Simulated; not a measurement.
# Offsets and T(E) for GaN/MgO, part 2 of 5

Wanted: offsets, T(E) and decay with thickness for GaN/MgO. The lead is GaN rock salt(001) and the layer set into it MgO rock salt(001), on a common net of side 3.019 Å (+0.0 % and +0.5 % against typed lattice constants near PBE's). Layer spacings come from each crystal relaxed along the normal on that net, and the joins take the mean spacing. The first steps treat the bulk crystals alone.

PBE DFT, plane waves, PAW files (the session's first sound run).

So far. Step 3 (Band edges, strain 0.0046, crystal MgO rock salt(001)): The searched edges give 4.41 eV, as on the mesh.

### Step 4. Relaxing along the normal, strain -0.0001, crystal GaN rock salt(001)

System of this step: GaN. Symmetry: Fm-3m, No. 225, cubic system. The conventional cell has a = 4.270 Å, b = 4.270 Å, c = 4.270 Å, α = 90.00°, β = 90.00°, γ = 90.00°. N has 6 Ga at 2.13 to 2.14 Å nearest. Nearest to Ga lie 6 N at 2.13 to 2.14 Å. Farther neighbours and most contacts between anions are not listed.

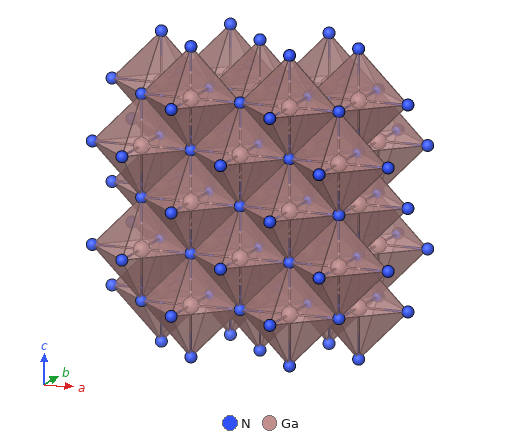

The cell of this step (nitrogen blue, gallium pink). 2×1×2 conventional cells are drawn. Some periodic images of atoms are drawn too.

The crystal is held to the common net and relaxed along the normal.

Input file input.yaml:

```yaml
crystal:
  lattice:
    - [3.019, 0.0, 0.0]
    - [0.0, 3.019, 0.0]
    - [0.0, 0.0, 4.2703424786]
  atoms:
    - { symbol: "N", position: [0.0, 0.0, 0.0] }
    - { symbol: Ga, position: [0.5, 0.5, 0.0] }
    - { symbol: "N", position: [0.5, 0.5, 0.5] }
    - { symbol: Ga, position: [0.0, 0.0, 0.5] }
kpoints:
  mp_grid: { grid: [8, 8, 6] }
scf:
  occupations: { method: fixed }
  max_iter: 120
hamiltonian:
  xc: pbe
output: {}
relax:
  f_tol: 0.01
  max_steps: 40
  cell: { fix: [a, b, angles] }
```

Started as:

```bash
dft run input.yaml --threads 4 --pin off --max-ram 10240MiB --backend cpu --events-out ev --progress --plain --runs-dir out
```

Numbers of over 12 decimals in the logs are rounded to 6 here.

What it wrote:

```text
[...]
Crystal: 4 atoms, lattice volume = 38.921 Å³
Basis set: ecut = 420 eV, 727 PW (Γ), exchange–correlation on 48×48×60 points (8 copies of the dense FFT grid, shifted against one another)
Bands: 22, of which v1, the nominal top of the filled ones, is band 18 counted from 1 (17 counted from 0)
Symmetry: 32 space group operations
[...]
k-points: 60 of 384
[...]
SCF iter   1: F=—  HF=-8333.924766 eV  |F-HF|=—  |Δ(HF+E_count)|=         —  Δρ=2.39e-3  dr2=7.57e-4  ethr=1.77e-3  ⟨swp⟩=4.3  Hψ=4721  notcnv=0  defer=79
[...]
SCF iter   6: F=-8333.924906 eV  HF=-8333.924906 eV  |F-HF|=1.33e-8  |Δ(HF+E_count)|=   3.82e-8  Δρ=5.46e-6  dr2=3.55e-9  ethr=1.18e-10  ⟨swp⟩=4.0  Hψ=4506  notcnv=0
SCF 1 converged in 6 iterations: F = -8333.924906 eV  dr2 = 3.55e-9
[...]
relax step   1: F+E_penalty+E_count = -8333.92490558 eV  Δ(F+E_penalty+E_count) = +0.000e0 eV  max|allowed force component| = 3.052e-29 eV/Å  Δτ_max = 0.0000 Å  P = -0.250 GPa  Ω = 38.921 Å³  fix = [a, b, alpha, beta, gamma]  reactions: a -0.231, b -0.231 GPa  (6 SCF iters, dr2 threshold 1.00e-7 eV, accepted)
Crystal: 4 atoms, lattice volume = 38.910 Å³
[...]
SCF iter   3: F=-8333.924968 eV  HF=-8333.924969 eV  |F-HF|=2.09e-9  |Δ(HF+E_count)|=   8.12e-8  Δρ=7.96e-6  dr2=1.45e-8  ethr=5.78e-10  ⟨swp⟩=4.0  Hψ=4252  notcnv=0
SCF 2 converged in 3 iterations: F = -8333.924968 eV  dr2 = 1.45e-8
relax step   2: F+E_penalty+E_count = -8333.92496850 eV  Δ(F+E_penalty+E_count) = -6.292e-5 eV  max|allowed force component| = 5.078e-30 eV/Å  Δτ_max = 0.0000 Å  P = -0.186 GPa  Ω = 38.910 Å³  energy of the carried Pulay correction = +4.529e-5 eV  fix = [a, b, alpha, beta, gamma]  reactions: a -0.183, b -0.183 GPa  (3 SCF iters, dr2 threshold 2.08e-7 eV, accepted)
Crystal: 4 atoms, lattice volume = 38.887 Å³
[...]
SCF iter   3: F=-8333.925071 eV  HF=-8333.925071 eV  |F-HF|=4.62e-10  |Δ(HF+E_count)|=   2.71e-7  Δρ=1.79e-5  dr2=7.02e-8  ethr=2.53e-10  ⟨swp⟩=3.0  Hψ=5296  notcnv=0
SCF 3 converged in 3 iterations: F = -8333.925071 eV  dr2 = 7.02e-8
relax step   3: F+E_penalty+E_count = -8333.92507067 eV  Δ(F+E_penalty+E_count) = -1.022e-4 eV  max|allowed force component| = 4.191e-30 eV/Å  Δτ_max = 0.0000 Å  P = -0.059 GPa  Ω = 38.887 Å³  energy of the carried Pulay correction = +1.338e-4 eV  fix = [a, b, alpha, beta, gamma]  reactions: a -0.089, b -0.089 GPa  (3 SCF iters, dr2 threshold 9.11e-8 eV, accepted)
[...]
SCF iter   5: F=-8333.924943 eV  HF=-8333.924943 eV  |F-HF|=0.00e0  |Δ(HF+E_count)|=  9.09e-12  Δρ=2.01e-7  dr2=6.57e-12  ethr=1.00e-12  ⟨swp⟩=4.0  Hψ=4707  notcnv=0
SCF 4 converged in 5 iterations: F = -8333.924943 eV  dr2 = 6.57e-12
relax step   4: F+E_penalty+E_count = -8333.92494309 eV  Δ(F+E_penalty+E_count) = +1.276e-4 eV  max|allowed force component| = 2.706e-30 eV/Å  Δτ_max = 0.0000 Å  P = -0.063 GPa  Ω = 38.887 Å³  fix = [a, b, alpha, beta, gamma]  reactions: a -0.091, b -0.091 GPa  stress off target by 6.72e-3 GPa on what of the cell is left free  SCF on the basis re-selected at this cell (its energy is not comparable with the rows above)  (5 SCF iters)
basis re-selected at this cell: Δ(F+E_penalty+E_count) = +1.276e-4 eV, ΔP = -0.004 GPa vs the last step (what re-selecting the basis moved, of the pressure what is left beyond the Pulay correction that the steps carried, after the strain that the cell walked since its last selection, with what the two solves' SCF thresholds leave and, on support functions, any second-order correction that the steps lacked; it is no m [...]
SCF converged after 5 iterations
Free energy (F): -8333.924943 eV
[...]
Internal energy: -8333.924943 eV  (E = F + TS)
E sigma→0 (E₀):  -8333.924943 eV
Fermi energy:    12.663177 eV
[...]
--- Stress (GPa, compression-positive) ---
       -0.091185       0.000000       0.000000
        0.000000      -0.091185       0.000000
        0.000000       0.000000      -0.006717
  P = ⅓ Tr σ = -0.0630 GPa (-0.630 kbar)
--- Relaxed structure (3 steps of the walk, 3 accepted, 1 SCFs on fresh bases) ---
[...]
cell:  # Å, volume = 38.8866 Å³
    - [3.019, 0.0, 0.0]
    - [0.0, 3.019, 0.0]
    - [0.0, 0.0, 4.266523]
  atoms:
    - { symbol: N, position: [0, 0, 0] }
    - { symbol: Ga, position: [0.5, 0.5, 0] }
    - { symbol: N, position: [0.5, 0.5, 0.500000] }
    - { symbol: Ga, position: [0, 0, 0.500000] }
```

It took 0.92 s on 4 threads of AMD EPYC 9R45, shared host; peak memory 0.43 GiB; 3 s of CPU time.

Little changed from the start: no atom moved by 0.005 Å and no cell edge by 0.1 %.

This step gave:

| Item | Value |
| --- | --- |
| free energy | -8333.9249 eV |
| Fermi energy | 12.66 eV |
| pressure | -0.06303 GPa |

### Step 5. Band edges, strain -0.0001, crystal GaN rock salt(001)

The band edges of the next crystal.

input.yaml, as its differences from that of step 4:

```diff
@@ -4,3 +4,3 @@
     - [0.0, 3.019, 0.0]
-    - [0.0, 0.0, 4.2703424786]
+    - [0.0, 0.0, 4.266523289]
   atoms:
@@ -12,2 +12,3 @@
   mp_grid: { grid: [8, 8, 6] }
+  band_path: { path: [VBM, CBM], npoints: 24 }
 scf:
@@ -17,6 +18,7 @@
   xc: pbe
-output: {}
-relax:
-  f_tol: 0.01
-  max_steps: 40
-  cell: { fix: [a, b, angles] }
+output:
+  eigenvalues: true
+checkpoint:
+  write: GaN.run
+  compress: false
+  write_wavefunctions: false
```

What it wrote:

```text
[...]
Crystal: 4 atoms, lattice volume = 38.887 Å³
Basis set: ecut = 420 eV, 727 PW (Γ)
Bands: 22, of which v1, the nominal top of the filled ones, is band 18 counted from 1 (17 counted from 0)
Symmetry: 32 space group operations
[...]
k-points: 60 of 384
[...]
SCF iter   1: F=—  HF=-8333.924771 eV  |F-HF|=—  |Δ(HF+E_count)|=         —  Δρ=2.38e-3  dr2=7.52e-4  ethr=1.77e-3  ⟨swp⟩=4.3  Hψ=4700  notcnv=0  defer=80
[...]
SCF iter   6: F=-8333.924942 eV  HF=-8333.924942 eV  |F-HF|=2.02e-8  |Δ(HF+E_count)|=   3.56e-8  Δρ=6.46e-6  dr2=5.61e-9  ethr=1.19e-10  ⟨swp⟩=4.0  Hψ=4117  notcnv=0
SCF 1 converged in 6 iterations: F = -8333.924942 eV  dr2 = 5.61e-9
[...]
SCF converged after 6 iterations
Free energy (F): -8333.924942 eV
[...]
Internal energy: -8333.924942 eV  (E = F + TS)
E sigma→0 (E₀):  -8333.924942 eV
Fermi energy:    12.663168 eV
[...]
--- Band table (eV; the first three rows and the last of 60) ---
  k-point 0: bands = [... 14 lower, 9.7270, 12.1765, 12.1831, 12.1831, 13.0727, 14.5601, 20.4384, 24.3010]
  k-point 1: bands = [... 14 lower, 9.8836, 11.3240, 12.0101, 12.0101, 13.5850, 15.5954, 20.6351, 23.8421]
  k-point 2: bands = [... 14 lower, 10.3168, 10.3168, 11.5448, 11.5448, 15.0928, 17.1332, 21.2283, 22.6650]
  k-point 59: bands = [... 14 lower, 7.4929, 7.4929, 8.1077, 8.1077, 17.5578, 17.5578, 22.2911, 22.2911]
```

Wall time 0.97 s (4 threads); peak memory 0.41 GiB; 3.1 s of CPU time.

This step gave:

- gap on the k-mesh: 0.4096 eV
- gap on path: 0.3988 eV, by band count; negative where bands overlap
- edge places on path: 0, 0.7265 1/A along the path

The electronic bands at the labelled points (eV, zero at the Fermi level (highest filled level under fixed occupations); v1 is the highest filled band, c1 the lowest empty one):

| point | v4 | v3 | v2 | v1 | c1 | c2 | c3 |
| --- | --- | --- | --- | --- | --- | --- | --- |
| VBM | -3.51 | -2.12 | -1.58 | 0.01 | 5.05 | 5.66 | 8.09 |
| CBM | -2.94 | -0.49 | -0.48 | -0.48 | 0.41 | 1.90 | 7.78 |

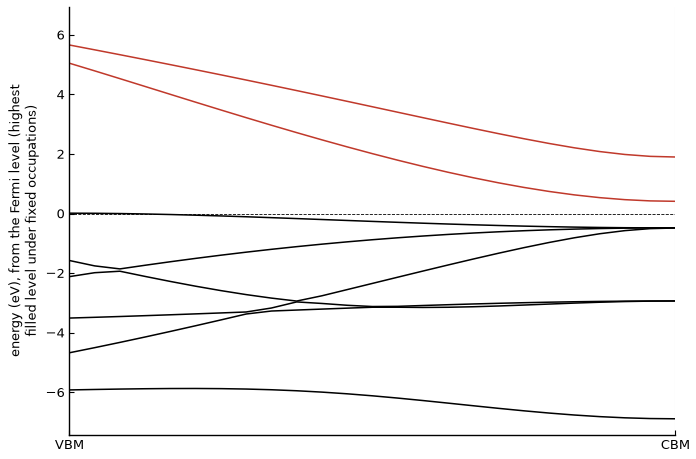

Electronic bands along the path; lines of filled and empty bands in two colours.

The searched edges give 0.399 eV, against 0.410 eV on the mesh.

### Step 6. Transmission through the layer, stack GaN 8 / MgO 1, barrier thickness 2.13 Å

This step: PBE DFT, plane waves, PAW files; ballistic transmission by layer matching, the first crystal as both leads.

System of this step: GaN (8) / MgO (1). The cell holds 18 atoms: 8 N, 8 Ga, 1 O and 1 Mg. Its edges and angles: a = 3.019 Å, b = 3.019 Å, c = 19.306 Å, α = 85.5°, β = 85.5°, γ = 90.0°. Regions: 0: GaN, 16 atoms (8 N and 8 Ga); 1: MgO, 2 atoms (1 O and 1 Mg). The structure's axis is c.

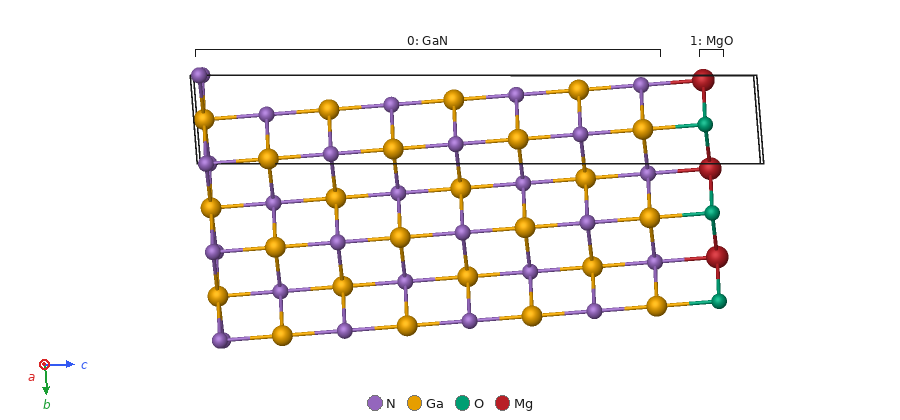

The cell of this step (nitrogen purple, gallium orange, oxygen teal, magnesium red). 1×3×1 cells are drawn. Some periodic images of atoms are drawn too.

The layer is set into the first crystal, whose middle serves as both leads. T(E) is solved over a window about the lead's gap, at the wavevectors (0, 0) and (0.1745, 0.1745).

Input file input.yaml:

```yaml
crystal:
  lattice:
    - [3.019, 0.0, 0.0]
    - [0.0, 3.019, 0.0]
    - [1.5095, 1.5095, 19.1876030489]
  atoms:
    - { symbol: "N", position: [0.0, 0.0, 0.0] }
    - { symbol: Ga, position: [0.5, 0.5, 0.0] }
    - { symbol: "N", position: [0.4444104186, 0.4444104186, 0.1111791629] }
    - { symbol: Ga, position: [-0.0555895814, -0.0555895814, 0.1111791629] }
    - { symbol: "N", position: [-0.1111791629, -0.1111791629, 0.2223583257] }
    - { symbol: Ga, position: [0.3888208371, 0.3888208371, 0.2223583257] }
    - { symbol: "N", position: [0.3332312557, 0.3332312557, 0.3335374886] }
    - { symbol: Ga, position: [-0.1667687443, -0.1667687443, 0.3335374886] }
    - { symbol: "N", position: [-0.2223583257, -0.2223583257, 0.4447166515] }
    - { symbol: Ga, position: [0.2776416743, 0.2776416743, 0.4447166515] }
    - { symbol: "N", position: [0.2220520928, 0.2220520928, 0.5558958144] }
    - { symbol: Ga, position: [-0.2779479072, -0.2779479072, 0.5558958144] }
    - { symbol: "N", position: [-0.3335374886, -0.3335374886, 0.6670749772] }
    - { symbol: Ga, position: [0.1664625114, 0.1664625114, 0.6670749772] }
    - { symbol: "N", position: [0.1108729299, 0.1108729299, 0.7782541401] }
    - { symbol: Ga, position: [-0.3891270701, -0.3891270701, 0.7782541401] }
    - { symbol: O, position: [-0.444563535, -0.444563535, 0.8891270701] }
    - { symbol: Mg, position: [0.055436465, 0.055436465, 0.8891270701] }
kpoints:
  mp_grid: { grid: [8, 8, 1] }
scf:
  occupations: { method: fermi_dirac, width: 0.02585 }
  max_iter: 120
hamiltonian:
  xc: pbe
output:
  eigenvalues: true
  transmission:
    leads: [[6, 8]]
    kpoints: [[0.0, 0.0], [0.1745, 0.1745]]
    e_range: [-1.7, 2.2]
    de: 0.05
  write_potential: true
  write_density: true
  volumetric_format: npy
```

What it wrote:

```text
Warning: crystal.symmetry: narrowed to the stabiliser of the k-point mesh — unitary ops 16 → 4; excluded 12 operations that carry a point of the 8×8×1 mesh (shift [0, 0, 0]) off the mesh (the run samples exactly the mesh kpoints.mp_grid names, as under crystal.symmetry.detect: false, and its converged state has the mesh's symmetry, not the crystal's; ε∞, the Born charges and the force constants of a linear response (`dielectric:` by the response, `phonons.method: dfpt`) are averaged over those of the crystal's operations that the state keeps within a tolerance, where `mesh_tensors`, `unaveraged_element` or `gamma_mean_max_change_ev_ang2` stands beside them; [rest of the remark cut]
[...]
Crystal: 18 atoms, lattice volume = 174.883 Å³
Basis set: ecut = 420 eV, 3333 PW (Γ)
Bands: 98, of which v1, the nominal top of the filled ones, is band 80 counted from 1 (79 counted from 0)
Symmetry: 4 space group operations
k-points: 21 of 64
[...]
SCF iter   1: F=—  HF=-35829.578009 eV  |F-HF|=—  |Δ(HF+E_count)|=         —  Δρ=2.45e-3  dr2=7.32e-3  ethr=1.77e-3  ⟨swp⟩=7.4  Hψ=8423  notcnv=0  defer=59
[...]
SCF iter   7: F=-35829.578300 eV  HF=-35829.578300 eV  |F-HF|=1.64e-8  |Δ(HF+E_count)|=   1.61e-7  Δρ=4.29e-6  dr2=3.62e-8  ethr=6.25e-11  ⟨swp⟩=12.9  Hψ=7754  notcnv=0
SCF 1 converged in 7 iterations: F = -35829.578300 eV  dr2 = 3.62e-8
[...]
transmission: 7 of 48 steps passed
transmission: 11 of 48 steps passed
[...]
transmission: 48 of 48 steps passed
SCF converged after 7 iterations
Free energy (F): -35829.578300 eV
[...]
Internal energy: -35829.578245 eV  (E = F + TS)
E sigma→0 (E₀):  -35829.578272 eV
Entropy (-TS):   -0.000055 eV (-0.003 meV/atom)
Fermi energy:    12.537846 eV
[...]
--- Band table (eV; the first three rows and the last of 21) ---
  k-point 0: bands = [... 76 lower, 11.5847, 11.7256, 11.8310, 11.8310, 13.0358, 13.4924, 14.1775, 14.7828, ... 14 higher]
  k-point 1: bands = [... 76 lower, 11.7290, 11.8337, 11.8754, 11.9535, 14.0219, 14.4261, 15.1406, 15.4606, ... 14 higher]
  k-point 2: bands = [... 76 lower, 11.8621, 11.9204, 12.0636, 12.2263, 15.5329, 15.8398, 16.4254, 16.7157, ... 14 higher]
  k-point 20: bands = [... 76 lower, 9.2795, 9.3730, 9.4959, 9.6681, 12.6763, 13.2719, 13.7666, 14.3895, ... 14 higher]
--- Transmission ---
  basis      : 81 plane waves across, 24 finite elements along
  points     : 2, as listed
  energies   : 79 from -1.700000 to 2.200000 eV about the Fermi level, 0.050000 eV apart; the leads are filled to 0.000000 eV, and channels, transmission and decay are at 0.000000 eV
  crystal 0  : N1Ga1, at the sites [6, 8], period 2.1333 Å, over 17.07 Å; its Hamiltonian steps by up to 2.4 meV
    offset         : up to 0.0000 Å between an atom of the period and one for which it stands
    channels       : 0.000000e0 a spin
    conductance    : none, the energies end too early or step too widely for 300 K: set another output.transmission.e_range or a lower de, or, where they end at an eighth of basis.ecutwfc, a higher one
    slowest decay  : 0.1325 /Å at (0.1745, 0.1745)
  junction   : crystal 0 to crystal 0, 8.16 to 25.22 Å
    transmission   : 0.000000e0 a spin
[...]
```

It took 3.5 s on 4 threads; peak memory 0.91 GiB.

This step gave:

```
free energy                                     : -35829.5783 eV
Fermi energy                                    : 12.54 eV
potential step in the lower lead                : 2.4 meV
slowest decay in the lead, at its filling level : 0.1325 Å⁻¹
```

One spin. The transmission, mean over the listed wavevectors by energy, zero at the Fermi level:

| energy (eV) | transmission, mean over the listed wavevectors |
| --- | --- |
| -1.600 | 1.06 |
| -1.400 | 0.664 |
| -1.250 | 0.644 |
| -1.200 | 0.641 |
| -1.000 | 0.565 |
| -0.800 | 0.397 |
| -0.600 | 0.119 |
| -0.400 | 0.0771 |
| -0.200 | 0.0184 |
| 0.000 | 0 |
| 0.200 | 0 |
| 0.400 | 0.00517 |
| 0.600 | 0.0165 |
| 0.800 | 0.0377 |
| 1.000 | 0.0811 |
| 1.200 | 0.182 |
| 1.400 | 0.407 |
| 1.500 | 0.499 |
| 1.600 | 0.429 |
| 1.800 | 0.398 |
| 2.000 | 0.503 |
| 2.200 | 0.518 |

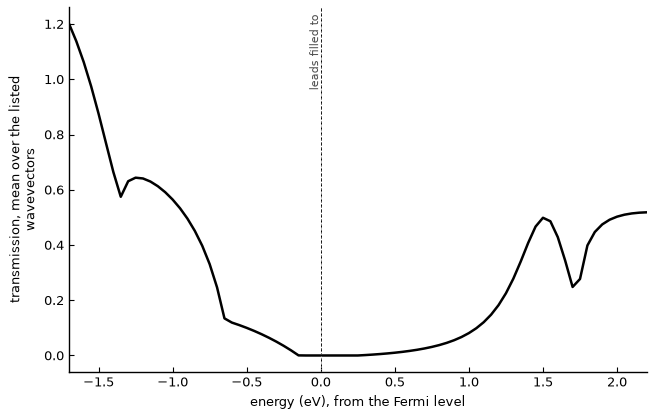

Transmission, mean over the listed wavevectors, plotted against energy.

Lower lead, k parallel (0, 0); values up to 1.5 1/Å, a degenerate pair printed once or twice; energies at which all values exceed this have no row. Im kz of the slowest decaying states against energy, zero at the Fermi level:

| energy (eV) | decay 1 (Å⁻¹) | decay 2 (Å⁻¹) | decay 3 (Å⁻¹) | decay 4 (Å⁻¹) |
| --- | --- | --- | --- | --- |
| -1.500 | 0.474 | 1.49 | - | - |
| -1.000 | 0.394 | 1.46 | - | - |
| -0.500 | 0.0812 | 0.217 | 0.217 | 0.301 |
| 0.000 | 0.147 | 0.173 | 0.450 | 0.450 |
| 0.500 | 0.162 | 0.586 | 0.586 | 1.34 |
| 1.000 | 0.148 | 0.691 | 0.691 | 1.30 |
| 1.500 | 0.0947 | 0.783 | 1.24 | 1.24 |
| 2.000 | 0.879 | 0.879 | 1.17 | 1.36 |

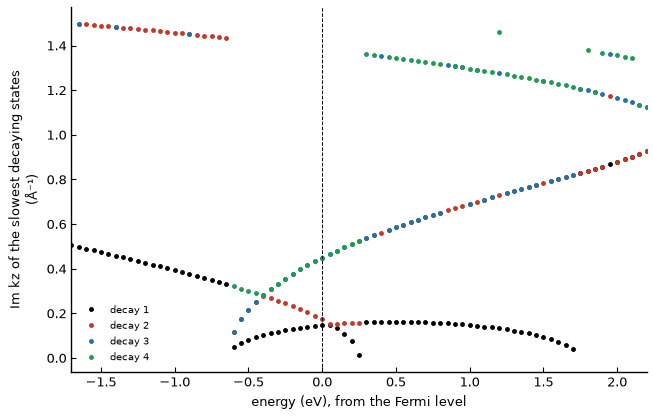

Im kz of the slowest decaying states, plotted against energy.

Lower lead, k parallel (0, 0). The Re kz of states that move upwards by energy, zero at the Fermi level:

| energy (eV) | channel 1 (Å⁻¹) | channel 2 (Å⁻¹) | channel 3 (Å⁻¹) |
| --- | --- | --- | --- |
| -1.600 | -0.621 | -0.621 | -0.265 |
| -1.400 | -0.542 | -0.542 | -0.226 |
| -1.200 | -0.457 | -0.457 | -0.186 |
| -1.000 | -0.360 | -0.360 | -0.142 |
| -0.800 | -0.236 | -0.236 | -0.0888 |
| -0.600 | - | - | - |
| -0.400 | - | - | - |
| -0.200 | - | - | - |
| 0.000 | - | - | - |
| 0.200 | - | - | - |
| 0.400 | -1.34 | - | - |
| 0.600 | -1.27 | - | - |
| 0.800 | -1.22 | - | - |
| 1.000 | -1.18 | - | - |
| 1.200 | -1.14 | - | - |
| 1.400 | -1.11 | - | - |
| 1.600 | -1.07 | - | - |
| 1.800 | -1.04 | 0.0512 | - |
| 2.000 | -1.02 | 0.109 | - |
| 2.200 | -0.991 | 0.150 | - |

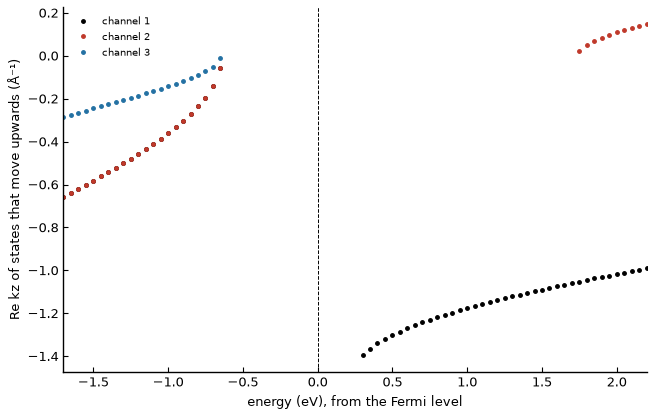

Re kz of states that move upwards, plotted against energy.

Lower lead, k parallel (0.1745, 0.1745); values up to 1.5 1/Å, a degenerate pair printed once or twice; energies at which all values exceed this have no row. The Im kz of the slowest decaying states by energy, zero at the Fermi level:

| energy (eV) | decay 1 (Å⁻¹) | decay 2 (Å⁻¹) | decay 3 (Å⁻¹) | decay 4 (Å⁻¹) |
| --- | --- | --- | --- | --- |
| -1.500 | 0.0864 | 1.32 | 1.33 | - |
| -1.000 | 0.273 | 1.21 | 1.28 | - |
| -0.500 | 0.417 | 1.12 | 1.22 | 1.48 |
| 0.000 | 0.133 | 0.511 | 1.03 | 1.16 |
| 0.500 | 0.270 | 0.581 | 0.939 | 1.09 |
| 1.000 | 0.353 | 0.353 | 0.638 | 0.844 |
| 1.500 | 0.417 | 0.685 | 0.743 | 0.940 |
| 2.000 | 0.471 | 0.471 | 0.634 | 0.726 |

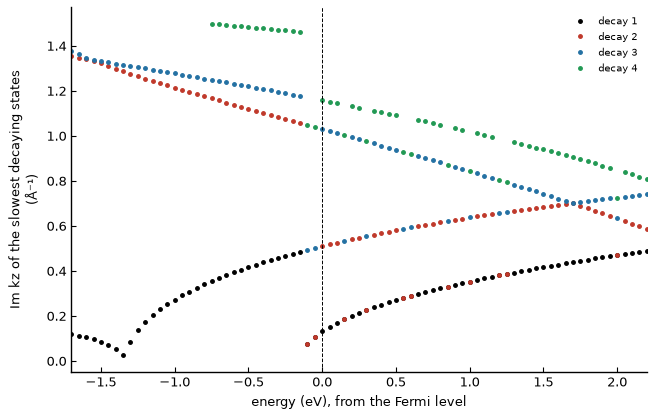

Im kz of the slowest decaying states against energy.

At the listed wavevectors the lead's channels close after -0.15 eV and open again at +0.30 eV (grid energies). At +0.50 eV, 0.2 eV over the upper of these grid energies, the mean transmission is 0.010, and at -0.35 eV it is 0.064. In the worse lead the potential repeats within 2.4 meV, which the program lets pass.

(Continued in part 3 of 5.)

[Logs are printed without paths, hosts, clocks, repeated set-up lines and the standing remarks that a program may print on its own settings, such as how far it seeks lower states.]

[Hosts, paths, dates, database ids (printed as entryN), source tags and the programs' standing remarks are cut or masked in the printed files.]
